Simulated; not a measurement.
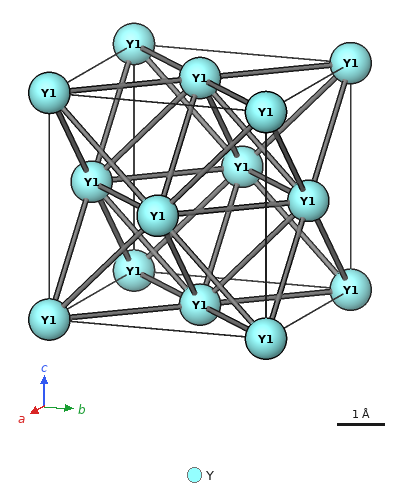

The structure (ball-and-stick view of the cell 4 times as large as that of the calculation, set on its symmetry axes, seen slightly off an axis; atoms are numbered from 1 in the order of the input).

# Two runs on Y

System: Y (Fm-3m, 1 atom in the cell).
Method of the first run: DFT PBE, scalar-relativistic, plane waves, PAW, no spin polarisation.

The structure was built on a prototype by a generator; it need not be a known phase. Text and figures count atoms from 1; the logs count them from 0 in places.

Input, the first run:
```yaml
crystal:
  lattice:
    - [0.0, 2.5269571209, 2.5269571209]
    - [2.5269571209, 0.0, 2.5269571209]
    - [2.5269571209, 2.5269571209, 0.0]
  atoms:
    - { symbol: "Y", position: [0.0, 0.0, 0.0] }
basis:
  ecutwfc: 600
  ecutrho_ratio: 5
kpoints:
  mp_grid: { grid: [6, 6, 6] }
hamiltonian:
  xc: pbe
scf:
  occupations: { method: gaussian, width: 0.05 }
output:
  forces: true
  stress: true
  eigenvalues: true
```

Hardware: 2 threads of an x86-64 CPU, shared host.

Output, shortened to warnings, some set-up lines, iterations and results (the first run):
```
Basis set: ecut = 600 eV, 1067 PW (Γ), exchange–correlation on 64×64×64 points (8 copies of the dense FFT grid, shifted against one another)
Symmetry: 48 space group operations
k-points: 16 of 216
Initial density: superposition of atomic densities (neutral atoms: chi_scale 0, normalization atom), corrected by the library's trained network
[...]
SCF iter   1: F=—  HF=-3848.648520 eV  |F-HF|=—  |Δ(HF+E_count)|=         —  Δρ=3.29e-3  dr2=4.58e-3  ethr=1.77e-3  ⟨swp⟩=5.4  Hψ=955  notcnv=0
SCF iter   2: F=—  HF=-3848.647762 eV  |F-HF|=—  |Δ(HF+E_count)|=   7.59e-4  Δρ=1.41e-3  dr2=7.64e-4  ethr=4.16e-5  ⟨swp⟩=1.4  Hψ=294  notcnv=0
SCF iter   3: F=—  HF=-3848.647675 eV  |F-HF|=—  |Δ(HF+E_count)|=   8.64e-5  Δρ=9.78e-5  dr2=2.20e-6  ethr=6.95e-6  ⟨swp⟩=1.4  Hψ=161  notcnv=0
SCF iter   4: F=—  HF=-3848.647676 eV  |F-HF|=—  |Δ(HF+E_count)|=   6.22e-7  Δρ=3.44e-5  dr2=4.14e-7  ethr=2.00e-8  ⟨swp⟩=2.1  Hψ=242  notcnv=0
SCF iter   5: F=-3848.647676 eV  HF=-3848.647676 eV  |F-HF|=1.14e-9  |Δ(HF+E_count)|=   1.80e-7  Δρ=7.47e-6  dr2=1.23e-8  ethr=3.76e-9  ⟨swp⟩=2.2  Hψ=223  notcnv=0
SCF iter   6: F=-3848.647676 eV  HF=-3848.647676 eV  |F-HF|=2.00e-11  |Δ(HF+E_count)|=   2.68e-9  Δρ=8.66e-7  dr2=1.77e-10  ethr=1.12e-10  ⟨swp⟩=2.8  Hψ=571  notcnv=0
SCF 1 converged in 6 iterations: F = -3848.647676 eV  dr2 = 1.77e-10
SCF converged after 6 iterations
Free energy (F): -3848.647676 eV
Harris-Foulkes:  -3848.647676 eV  (|F-HF|=2.00e-11)
Internal energy: -3848.644663 eV  (E = F + TS)
E sigma→0 (E₀):  -3848.646169 eV
Entropy (-TS):   -0.003013 eV (-3.013 meV/atom)
Fermi energy:    9.605977 eV
--- Per-component energies (eV) ---
  E_band       = -118.839016
  E_kinetic    = 304.871996
  E_local      = -608.142286  (includes V_loc(G=0)·N_el)
  E_nonlocal   = 50.295523
  E_hartree    = 193.041761
  E_xc         = -172.995822
  E_vxc        = -198.630401  (∫ρ·V_xc dr)
  E_paw        = -2825.391087  (= ΣΔE_a)
  E_vpaw       = -53.317067  (= ΣTr[D̂ρ^β])
  E_aug_tail   = 0.000001  (compensation charges beyond the density's cutoff)
  E_ewald      = -790.324748
  E_smearing   = -0.003013  (= −TS)
  E_closure    = 0.000000  (closes the sum)
  Σ components = -3848.647676   (vs F -3848.647676, Δ=0.00e0)
--- Forces (eV/Å), atoms counted from 1 ---
  atom   1  Y      0.00000000     0.00000000    -0.00000000
  max |Σ_I F_I| component: 6.57e-32 eV/Å
--- Stress (GPa, compression-positive) ---
        0.004635      -0.000000       0.000000
        0.000000       0.004635       0.000000
       -0.000000       0.000000       0.004635
  P = ⅓ Tr σ = 0.0046 GPa (0.046 kbar)
```

The input of the second run differs as follows (lines with − go, lines with + come):
```diff
-  mp_grid: { grid: [6, 6, 6] }
+  mp_grid: { grid: [14, 14, 14] }
-  xc: pbe
+  xc: r2scan
```

Predict how the results change.

The total energies belong to different methods, so their difference says nothing on which is more stable or more accurate. The pressure goes from 0.00 to 1.14 GPa. The functional changes from PBE to r2SCAN. The number of SCF iterations is the same. The irreducible k-points go from 16 to 104.

Output, shortened to warnings, some set-up lines, iterations and results (the second run):
```
Basis set: ecut = 600 eV, 1067 PW (Γ), exchange–correlation on 128×128×128 points (64 copies of the dense FFT grid, shifted against one another)
Symmetry: 48 space group operations
k-points: 104 of 2744
Initial density: superposition of atomic densities (neutral atoms: chi_scale 0, normalization atom), corrected by the library's trained network
[...]
SCF iter   1: F=—  HF=-3859.632842 eV  |F-HF|=—  |Δ(HF+E_count)|=         —  Δρ=4.44e-3  dr2=3.67e-3  dr2_τ=1.46e-3  ethr=1.77e-3  ⟨swp⟩=5.5  Hψ=6182  notcnv=0
SCF iter   2: F=—  HF=-3859.657979 eV  |F-HF|=—  |Δ(HF+E_count)|=   2.51e-2  Δρ=2.78e-3  dr2=1.52e-3  dr2_τ=7.17e-5  ethr=3.33e-5  ⟨swp⟩=2.0  Hψ=2767  notcnv=0  defer=41
SCF iter   3: F=—  HF=-3859.658611 eV  |F-HF|=—  |Δ(HF+E_count)|=   6.33e-4  Δρ=2.51e-4  dr2=2.20e-5  dr2_τ=6.04e-6  ethr=1.39e-5  ⟨swp⟩=2.0  Hψ=1853  notcnv=0  defer=41
SCF iter   4: F=—  HF=-3859.658678 eV  |F-HF|=—  |Δ(HF+E_count)|=   6.62e-5  Δρ=1.06e-4  dr2=2.84e-6  dr2_τ=1.62e-7  ethr=2.00e-7  ⟨swp⟩=2.0  Hψ=1570  notcnv=0  defer=41
SCF iter   5: F=—  HF=-3859.658682 eV  |F-HF|=—  |Δ(HF+E_count)|=   4.59e-6  Δρ=3.00e-5  dr2=1.52e-7  dr2_τ=7.04e-9  ethr=2.58e-8  ⟨swp⟩=2.0  Hψ=1570  notcnv=0  defer=41
SCF iter   6: F=-3859.658683 eV  HF=-3859.658682 eV  |F-HF|=9.57e-9  |Δ(HF+E_count)|=   3.81e-7  Δρ=6.14e-6  dr2=8.77e-9  dr2_τ=1.63e-10  ethr=9.09e-10  ⟨swp⟩=6.0  Hψ=4850  …
SCF 1 converged in 6 iterations: F = -3859.658683 eV  dr2 = 8.77e-9
SCF converged after 6 iterations
Free energy (F): -3859.658683 eV
Harris-Foulkes:  -3859.658682 eV  (|F-HF|=9.57e-9)
Internal energy: -3859.656474 eV  (E = F + TS)
E sigma→0 (E₀):  -3859.657578 eV
Entropy (-TS):   -0.002209 eV (-2.209 meV/atom)
Fermi energy:    9.644382 eV
--- Per-component energies (eV) ---
  E_band       = -127.105737
  E_kinetic    = 304.425023
  E_local      = -606.295303  (includes V_loc(G=0)·N_el)
  E_nonlocal   = 50.011231
  E_hartree    = 191.802585
  E_xc         = -167.429599
  E_vxc        = -221.343167  (∫ρ·V_xc dr)
  E_paw        = -2841.691709  (= ΣΔE_a)
  E_vpaw       = -49.662051  (= ΣTr[D̂ρ^β])
  E_aug_tail   = 0.000001  (compensation charges beyond the density's cutoff)
  E_vtau       = 12.152857  (kinetic-family band-sum trace: ∫τ·v_τ [+ j·A + Jᵃ·Aᵃ] dr)
  E_ewald      = -790.324748
  E_core_change = -0.153953  (= ΣΔE_core)
  E_smearing   = -0.002209  (= −TS)
  E_closure    = 0.000000  (closes the sum)
  Σ components = -3859.658683   (vs F -3859.658683, Δ=0.00e0)
--- Forces (eV/Å), atoms counted from 1 ---
  atom   1  Y      0.00000000     0.00000000    -0.00000000
  max |Σ_I F_I| component: 1.13e-32 eV/Å
--- Stress (GPa, compression-positive) ---
        1.139827      -0.000000       0.000000
        0.000000       1.139827      -0.000000
       -0.000000      -0.000000       1.139827
  P = ⅓ Tr σ = 1.1398 GPa (11.398 kbar)
```

The two runs side by side:

| quantity | the first run | the second run |
| --- | --- | --- |
| outcome | converged | converged |
| free energy per atom (eV) | −3848.6477 | −3859.6587 |
| energy per atom, smearing taken to zero (eV) | −3848.6462 | −3859.6576 |
| gap on the mesh (eV) | 0.00 | 0.00 |
| pressure (GPa) | 0.00 | 1.14 |
| largest force (eV/Å) | 0.000 | 0.000 |
| SCF iterations | 6 | 6 |
| irreducible k-points | 16 | 104 |
| plane waves at Γ | 1067 | 1067 |

Wall time of the runs: PBE single point, 0.38 s; r2SCAN single point, 2.1 s. They ran on 2 threads (processor not recorded). The times give a sense of scale, and aren't a controlled comparison. The program was a development build.
